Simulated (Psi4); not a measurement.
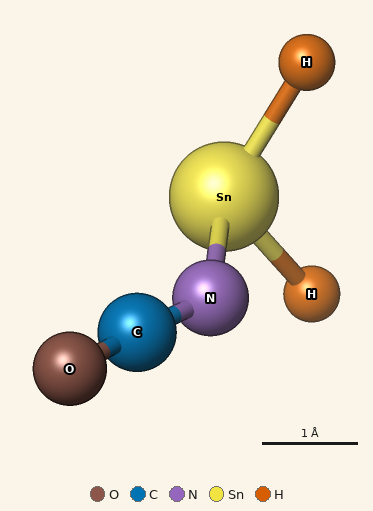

*The structure as given in the input (ball-and-stick view, seen at an oblique angle). Sticks mark near contacts.*

# Polarizability calculation of CH$_{2}$NOSn

- system: CH$_{2}$NOSn, multiplicity 2, SMILES O=C=[N][SnH2]
- method: B3LYP/def2-TZVP, UKS, core potentials def2 (Psi4 1.11)

The geometry comes from this level: PBE0-D4/def2-TZVP.

Input file (run.py)
```python
import psi4

psi4.set_memory(1600000000)
psi4.set_num_threads(1)
psi4.set_output_file('run.log', False)

molecule = psi4.geometry("""
0 2
O      2.96743693    -4.02473870     2.31944985
C      2.02087312    -2.27012799     1.36948452
N      1.15008732    -0.41063749     0.40761393
Sn    -2.01917236     0.99475183    -1.22756609
H     -0.89686402     2.45494321    -3.90625287
H     -3.14280352     3.13505564     0.94977635
units au
symmetry c1
""")

psi4.set_options({
    'basis': 'def2-TZVP',
    'reference': 'uks',
    'puream': True,
    'scf_type': 'df',
    'dft_radial_points': 99,
    'dft_spherical_points': 590,
    'maxiter': 100,
})

e_tot, wfn = psi4.properties("b3lyp", properties=['dipole_polarizabilities'], molecule=molecule, return_wfn=True)
print(f'total energy {e_tot:.8f} hartree = {e_tot * 27.211386:.5f} eV')
```

Command:
```bash
python run.py
```

What the program printed
```
h
    h
    h

    -----------------------------------------------------------------------

    Memory:     1.5 GiB
    Threads:    1
                ecpint, einsums, f̶o̶r̶t̶e̶, gauxc, gcp, g̶d̶m̶a̶, geometric, g̶p̶u̶_̶d̶f̶c̶c̶,
                i̶n̶t̶e̶g̶r̶a̶t̶o̶r̶x̶x̶, i̶p̶i̶, libefp, m̶d̶i̶, m̶p̶2̶d̶, m̶r̶c̶c̶, ooo,
                o̶p̶e̶n̶f̶e̶r̶m̶i̶o̶n̶p̶s̶i̶4̶, pcmsolver, p̶s̶i̶4̶f̶o̶c̶k̶c̶i̶, p̶s̶i̶x̶a̶s̶,
                p̶y̶e̶i̶n̶s̶u̶m̶s̶, r̶e̶s̶p̶, s̶i̶m̶i̶n̶t̶, s̶n̶s̶m̶p̶2̶,
                v̶2̶r̶d̶m̶_̶c̶a̶s̶s̶c̶f̶

   => Loading Basis Set <=

    Name: DEF2-TZVP
    Role: ORBITAL
    Keyword: BASIS

    !!!  WARNING: ECP capability is in beta. Please check occupations closely.  !!!

         ---------------------------------------------------------
                                   SCF
                              UKS Reference
                        1 Threads,   1525 MiB Core
         ---------------------------------------------------------

  ==> Geometry <==

    Molecular point group: c1
    Full point group: C1

    Geometry (in Bohr), charge = 0, multiplicity = 2:

       Center              X                  Y                   Z               Mass
    ------------   -----------------  -----------------  -----------------  -----------------
         O            3.933514116730    -4.192749310177     2.874163922310    15.994914619570
         C            2.986950306730    -2.438138600177     1.924198592310    12.000000000000
         N            2.116164506730    -0.578648100177     0.962328002310    14.003074004430
         SN          -1.053095173270     0.826741219823    -0.672852017690   119.902201630000
         H            0.069213166730     2.286932599823    -3.351538797690     1.007825032230
         H           -2.176726333270     2.967045029823     1.504490422310     1.007825032230

  Running in c1 symmetry.

  Rotational constants: A =      1.63994  B =      0.04844  C =      0.04809 [cm^-1]
  Rotational constants: A =  49164.04167  B =   1452.15216  C =   1441.57988 [MHz]
  Nuclear repulsion =  157.383907045319376

  Charge       = 0
  Multiplicity = 2
  Electrons    = 45
  Nalpha       = 23
  Nbeta        = 22

  ==> Algorithm <==

  SCF Algorithm Type is DF.
  DIIS enabled.
  MOM disabled.
  Fractional occupation disabled.
  Guess Type is SAD.
  Energy threshold   = 1.00e-06
  Density threshold  = 1.00e-06
  Integral threshold = 1.00e-12

  ==> Primary Basis <==

  Basis Set: DEF2-TZVP
    Blend: DEF2-TZVP
    Number of shells: 57
    Number of basis functions: 155
    Number of Cartesian functions: 179
    Spherical Harmonics?: true
    Max angular momentum: 3

  Core potential: DEF2-TZVP
    Number of shells: 4
    Number of ECP primitives: 18
    Number of ECP core electrons: 28
    Max angular momentum: 3

  ==> DFT Potential <==

   => LibXC <=

    Version 7.1.2

   => Composite Functional: B3LYP <=

    B3LYP Hyb-GGA Exchange-Correlation Functional

    Deriv               =              1
    GGA                 =           TRUE
    Meta                =          FALSE

    Exchange Hybrid     =           TRUE
    MP2 Hybrid          =          FALSE

   => Exchange Functionals <=

    0.0800   Slater exchange
    0.7200         Becke 88

   => Exact (HF) Exchange <=

    0.2000               HF

   => Correlation Functionals <=

    0.1900   Vosko, Wilk & Nusair (VWN5_RPA)
    0.8100   Lee, Yang & Parr

   => LibXC Density Thresholds  <==

    XC_HYB_GGA_XC_B3LYP:  1.00E-15

   => Molecular Quadrature <=

    Radial Scheme          =       TREUTLER
    Pruning Scheme         =           NONE
    Nuclear Scheme         =       TREUTLER

    Blocking Scheme        =         OCTREE
    BS radius alpha        =              1
    Pruning alpha          =              1
    Radial Points          =             99
    Spherical Points       =            590
    Total Points           =         336749
    Total Blocks           =           2486
    Max Points             =            256
    Max Functions          =            146
    Weights Tolerance      =       1.00E-15

   => Loading Basis Set <=

    Name: (DEF2-TZVP AUX)
    Role: JKFIT
    Keyword: DF_BASIS_SCF

  ==> Integral Setup <==

  DFHelper Memory: AOs need 0.090 GiB; user supplied 0.090 GiB.
  SCF_SUBTYPE=INCORE selected. In-core MEM_DF algorithm will be used.
  Using in-core AOs.

  ==> MemDFJK: Density-Fitted J/K Matrices <==

    J tasked:                   Yes
    K tasked:                   Yes
    wK tasked:                   No
    Memory [MiB]:                91
    Algorithm:                 Core
    Schwarz Cutoff:           1E-12
    Mask sparsity (%):       5.4776
    Fitting Condition:        1E-10

   => Auxiliary Basis Set <=

  Basis Set: (DEF2-TZVP AUX)
    Blend: DEF2-UNIVERSAL-JKFIT
    Number of shells: 133
    Number of basis functions: 483
    Number of Cartesian functions: 624
    Spherical Harmonics?: true
    Max angular momentum: 5

  Cached 50.0% of DFT collocation blocks in 0.523 [GiB].

  Minimum eigenvalue in the overlap matrix is 1.8441468416E-04.
  Reciprocal condition number of the overlap matrix is 3.0486702249E-05.
    Using symmetric orthogonalization.

  ==> Pre-Iterations <==

  SCF Guess: Superposition of Atomic Densities via on-the-fly atomic UHF (no occupation information).

 WARNING: Atomic UHF is not converging! Try casting from a smaller basis or call Rob at CCMST.
   -------------------------
    Irrep   Nso     Nmo
   -------------------------
     A        155     155
   -------------------------
    Total     155     155
   -------------------------

  ==> Iterations <==

                           Total Energy        Delta E     RMS |[F,P]|

   @DF-UKS iter SAD:  -382.15488484383246   -3.82155e+02   0.00000e+00
   @DF-UKS iter   1:  -383.25617069932093   -1.10129e+00   6.84200e-03 DIIS/ADIIS
   @DF-UKS iter   2:  -382.26393670384476    9.92234e-01   1.07141e-02 DIIS/ADIIS
   @DF-UKS iter   3:  -383.60763761525192   -1.34370e+00   3.29835e-03 DIIS/ADIIS
   @DF-UKS iter   4:  -383.69437572721438   -8.67381e-02   1.38221e-03 DIIS/ADIIS
   @DF-UKS iter   5:  -383.70693039224449   -1.25547e-02   6.57490e-04 DIIS/ADIIS
   @DF-UKS iter   6:  -383.71057760675325   -3.64721e-03   6.07299e-05 DIIS
   @DF-UKS iter   7:  -383.71061230579772   -3.46990e-05   1.93437e-05 DIIS
   @DF-UKS iter   8:  -383.71061671458028   -4.40878e-06   5.94428e-06 DIIS
   @DF-UKS iter   9:  -383.71061729243212   -5.77852e-07   2.34635e-06 DIIS
   @DF-UKS iter  10:  -383.71061739731664   -1.04885e-07   1.13561e-06 DIIS
   @DF-UKS iter  11:  -383.71061742274276   -2.54261e-08   3.50121e-07 DIIS
  Energy and wave function converged.

  ==> Post-Iterations <==

   Electrons on quadrature grid:
      Nalpha   =   23.0000001295 ; deviation = 1.295e-07
      Nbeta    =   22.0000000969 ; deviation = 9.692e-08
      Ntotal   =   45.0000002264 ; deviation = 2.264e-07

   @Spin Contamination Metric:   1.991635859E-03
   @S^2 Expected:                7.500000000E-01
   @S^2 Observed:                7.519916359E-01
   @S   Expected:                5.000000000E-01
   @S   Observed:                5.000000000E-01

    Orbital Energies [Eh]
    ---------------------

    Alpha Occupied:

       1A    -19.164857     2A    -14.328520     3A    -10.296346
       4A     -5.126884     5A     -3.469716     6A     -3.466855
       7A     -3.463846     8A     -1.101583     9A     -1.057405
      10A     -1.050876    11A     -1.050572    12A     -1.046691
      13A     -1.046622    14A     -0.922827    15A     -0.576464
      16A     -0.504491    17A     -0.461392    18A     -0.459058
      19A     -0.432546    20A     -0.362972    21A     -0.322620
      22A     -0.296956    23A     -0.236006

    Alpha Virtual:

      24A     -0.035187    25A      0.001594    26A      0.012979
      27A      0.038208    28A      0.057455    29A      0.076632
      30A      0.085691    31A      0.089614    32A      0.107685
      33A      0.159947    34A      0.168526    35A      0.176690
      36A      0.193300    37A      0.221079    38A      0.250827
      39A      0.287739    40A      0.294115    41A      0.318850
      42A      0.354463    43A      0.376917    44A      0.380247
      45A      0.440001    46A      0.454586    47A      0.483409
      48A      0.550594    49A      0.568889    50A      0.588894
      51A      0.591394    52A      0.624795    53A      0.650134
      54A      0.668903    55A      0.672287    56A      0.687160
      57A      0.690166    58A      0.727095    59A      0.768024
      60A      0.836850    61A      0.852250    62A      0.874696
      63A      0.920256    64A      0.963862    65A      0.972457
      66A      1.012584    67A      1.033547    68A      1.058869
      69A      1.075922    70A      1.104072    71A      1.133232
      72A      1.203144    73A      1.277350    74A      1.281446
      75A      1.365675    76A      1.410641    77A      1.462763
      78A      1.480393    79A      1.582543    80A      1.592600
      81A      1.607933    82A      1.673042    83A      1.685212
      84A      1.695327    85A      1.707819    86A      1.729724
      87A      1.828820    88A      1.992703    89A      1.995984
      90A      2.038070    91A      2.121791    92A      2.147326
      93A      2.210699    94A      2.269916    95A      2.288969
      96A      2.323150    97A      2.327951    98A      2.363741
      99A      2.376185   100A      2.437974   101A      2.438839
     102A      2.503606   103A      2.613100   104A      2.614226
     105A      2.620825   106A      2.692522   107A      2.720750
     108A      2.833072   109A      2.859859   110A      2.886442
     111A      2.893011   112A      2.912008   113A      2.924438
     114A      3.026167   115A      3.130788   116A      3.188803
     117A      3.309328   118A      3.507090   119A      3.545705
     120A      3.641972   121A      3.717435   122A      3.939220
     123A      3.947083   124A      4.344011   125A      4.400804
     126A      4.428705   127A      4.608000   128A      4.625563
     129A      4.666889   130A      5.010375   131A      5.065220
     132A      5.131764   133A      5.131782   134A      5.387572
     135A      5.479387   136A      5.500848   137A      5.637914
     138A      5.641132   139A      5.788242   140A      6.289307
     141A      6.290836   142A      6.555824   143A      6.581199
     144A      6.839353   145A      6.841593   146A      7.099644
     147A      7.242295   148A     23.796008   149A     32.311994
     150A     36.269474   151A     36.786490   152A     36.852726
     153A     37.039218   154A     44.110188   155A    112.835238

    Beta Occupied:

       1A    -19.163910     2A    -14.327160     3A    -10.296101
       4A     -5.124710     5A     -3.466535     6A     -3.464835
       7A     -3.463176     8A     -1.099965     9A     -1.054667
      10A     -1.047422    11A     -1.046471    12A     -1.044298
      13A     -1.043617    14A     -0.918644    15A     -0.566786
      16A     -0.501926    17A     -0.458379    18A     -0.455522
      19A     -0.421581    20A     -0.349162    21A     -0.310404
      22A     -0.293436

    Beta Virtual:

      23A     -0.151939    24A     -0.027415    25A      0.009753
      26A      0.026753    27A      0.041592    28A      0.058194
      29A      0.079510    30A      0.093118    31A      0.096389
      32A      0.116484    33A      0.166680    34A      0.172910
      35A      0.188870    36A      0.202068    37A      0.227893
      38A      0.252887    39A      0.294164    40A      0.299610
      41A      0.325633    42A      0.361064    43A      0.382746
      44A      0.384741    45A      0.443050    46A      0.457555
      47A      0.485957    48A      0.553399    49A      0.573038
      50A      0.591697    51A      0.593563    52A      0.626987
      53A      0.667214    54A      0.677745    55A      0.681494
      56A      0.693861    57A      0.702628    58A      0.736725
      59A      0.773930    60A      0.837937    61A      0.860972
      62A      0.885273    63A      0.932996    64A      0.970450
      65A      0.984465    66A      1.017639    67A      1.037477
      68A      1.064436    69A      1.088534    70A      1.114423
      71A      1.146867    72A      1.210090    73A      1.281749
      74A      1.284040    75A      1.366278    76A      1.411592
      77A      1.464689    78A      1.482846    79A      1.584666
      80A      1.595204    81A      1.621862    82A      1.681334
      83A      1.698206    84A      1.706952    85A      1.713421
      86A      1.737878    87A      1.832638    88A      1.993630
      89A      1.998153    90A      2.046724    91A      2.130195
      92A      2.160581    93A      2.220766    94A      2.274551
      95A      2.295994    96A      2.327723    97A      2.332542
      98A      2.370770    99A      2.381027   100A      2.440802
     101A      2.446008   102A      2.506387   103A      2.614805
     104A      2.615448   105A      2.628469   106A      2.700913
     107A      2.732858   108A      2.837654   109A      2.862882
     110A      2.888467   111A      2.896329   112A      2.912786
     113A      2.925215   114A      3.027401   115A      3.131575
     116A      3.192011   117A      3.310479   118A      3.511835
     119A      3.549123   120A      3.642418   121A      3.719867
     122A      3.942645   123A      3.950593   124A      4.346077
     125A      4.403400   126A      4.431052   127A      4.612945
     128A      4.630872   129A      4.667980   130A      5.011080
     131A      5.068518   132A      5.134099   133A      5.134120
     134A      5.388256   135A      5.483443   136A      5.502632
     137A      5.639557   138A      5.642832   139A      5.789645
     140A      6.292626   141A      6.294157   142A      6.556269
     143A      6.583741   144A      6.839879   145A      6.844272
     146A      7.101031   147A      7.243140   148A     23.796388
     149A     32.313431   150A     36.270304   151A     36.789631
     152A     36.852808   153A     37.039992   154A     44.111130
     155A    112.822556

    Final Occupation by Irrep:
              A
    DOCC [    22 ]
    SOCC [     1 ]
    NA   [    23 ]
    NB   [    22 ]

  @DF-UKS Final Energy:  -383.71061742274276

   => Energetics <=

    Nuclear Repulsion Energy =            157.3839070453193756
    One-Electron Energy =                -919.0760771852264952
    Two-Electron Energy =                 410.2139782684265583
    DFT Exchange-Correlation Energy =     -32.2324255512621392
    Empirical Dispersion Energy =           0.0000000000000000
    VV10 Nonlocal Energy =                  0.0000000000000000
    Total Energy =                       -383.7106174227427573

  UHF NO Occupations:
  HONO-2 :   21  A 1.9997293
  HONO-1 :   22  A 1.9995143
  HONO-0 :   23  A 1.0000000
  LUNO+0 :   24  A 0.0004857
  LUNO+1 :   25  A 0.0002707
  LUNO+2 :   26  A 0.0001263
  LUNO+3 :   27  A 0.0000366

Computation Completed

Properties will be evaluated at   0.000000,   0.000000,   0.000000 [a0]

Properties computed using the B3LYP density matrix

 Multipole Moments:

 ------------------------------------------------------------------------------------
     Multipole            Electronic (a.u.)      Nuclear  (a.u.)        Total (a.u.)
 ------------------------------------------------------------------------------------

 L = 1.  Multiply by 2.5417464519 to convert [e a0] to [Debye]
 Dipole X            :        -39.9374412           38.9273593           -1.0100819
 Dipole Y            :         29.3527436          -28.7790783            0.5736653
 Dipole Z            :        -25.2151457           24.6250062           -0.5901395
 Magnitude           :                                                    1.3029282

 ------------------------------------------------------------------------------------

         ---------------------------------------------------------
                       CPSCF Linear Response Solver
         ---------------------------------------------------------

   ==> Requested Responses <==

    Dipole polarizabilities

   ==> Coupled-Perturbed UKS Solver <==

    Maxiter             =         100
    Convergence         =   1.000E-06
    Number of equations =           6
   -----------------------------------------------------
     Iter   Residual RMS      Max RMS  Remain  Time [s]
   -----------------------------------------------------
    Guess      2.979e+00    3.182e+00       3         6
        1      1.416e+00    1.633e+00       3        13
        2      5.842e-01    6.061e-01       3        19
        3      1.827e-01    2.178e-01       3        26
        4      6.711e-02    8.506e-02       3        32
        5      2.827e-02    3.757e-02       3        37
        6      1.262e-02    1.470e-02       3        43
        7      4.737e-03    5.303e-03       3        48
        8      1.512e-03    1.739e-03       3        53
        9      5.705e-04    6.243e-04       3        59
       10      1.737e-04    2.114e-04       3        64
       11      4.656e-05    5.966e-05       3        69
       12      1.570e-05    1.866e-05       3        74
       13      5.530e-06    6.724e-06       3        80
       14      2.126e-06    2.814e-06       3        85
       15      6.235e-07    7.792e-07       0        90
   -----------------------------------------------------

    Solver has converged.

   ==> Response Properties <==

    => Dipole polarizabilities <=

              X          Y          Z
    ----- ---------- ---------- ----------
      X     61.71996  -19.48098    8.79268
      Y    -19.48098   65.85360  -13.18985
      Z      8.79268  -13.18985   59.73604

	total time  =        112 seconds =       1.87 minutes
```

Standard output
```
total energy -383.71061742 hartree = -10441.29772 eV
```

Summary

```csv
quantity,value
outcome,converged
total energy,−383.710617 hartree
basis functions,155
⟨S²⟩,0.752
dipole moment,3.31 D
hardware,"1 thread of AMD EPYC (Zen 5), 16 GiB of memory available, shared host"
wall time,1.9 min
peak memory,0.86 GiB
```
